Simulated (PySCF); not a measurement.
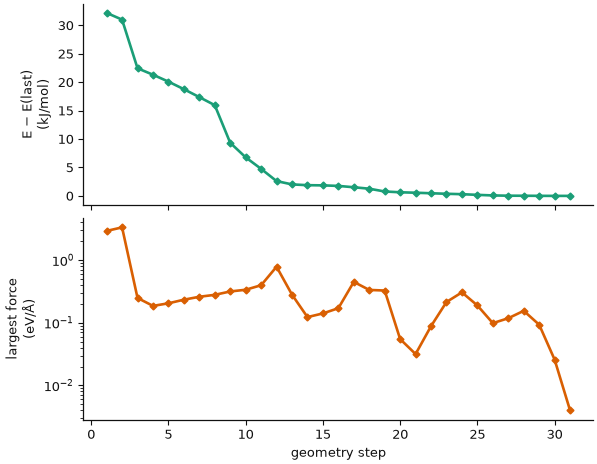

Source: calculation with PySCF.

History of a geometry optimisation.

```
mol = gto.M(atom='''
Ra    -0.01073    -0.02218     0.00000
C      0.10884     0.22506     2.82331
N     -0.00670    -0.01386     4.00338
C      0.10884     0.22506    -2.82331
N     -0.00670    -0.01386    -4.00338''',
    basis={'Ra': 'CRENBL', 'C': 'def2-SVP', 'N': 'def2-SVP'},
    ecp={'Ra': 'CRENBL'},
    charge=0, spin=0)
mf = dft.RKS(mol, xc='TPSS')
mf.grids.atom_grid = (50, 194)  # f atoms: at least (60, 302), unpruned
mf = mf.density_fit()  # Ra AutoAux, C def2-universal-JKFIT, N def2-universal-JKFIT
mf.conv_tol = 1e-08; mf.max_cycle = 55
mf.kernel(dm0)
# quasi-Newton relaxation in Cartesian coordinates to a largest gradient under 0.00045 Eh/bohr, steps kept in the point group
```

Command:
```bash
OMP_NUM_THREADS=2 python run.py
```

How did the optimisation end?

Answer. The optimisation met its thresholds at geometry 31, counting the start as the first. The energy fell by about 32 kJ/mol from the first step to the last. The largest force goes from about 2.9 eV/Å at the start to 4 × 10⁻³ eV/Å at the end.

By which step was nine tenths of the energy gained?

Answer. By step 12 of 31.

The PySCF run behind this (5 atoms in its input) took 91 s of wall time on 2 threads of Arm Neoverse V1. The host was shared with other jobs.
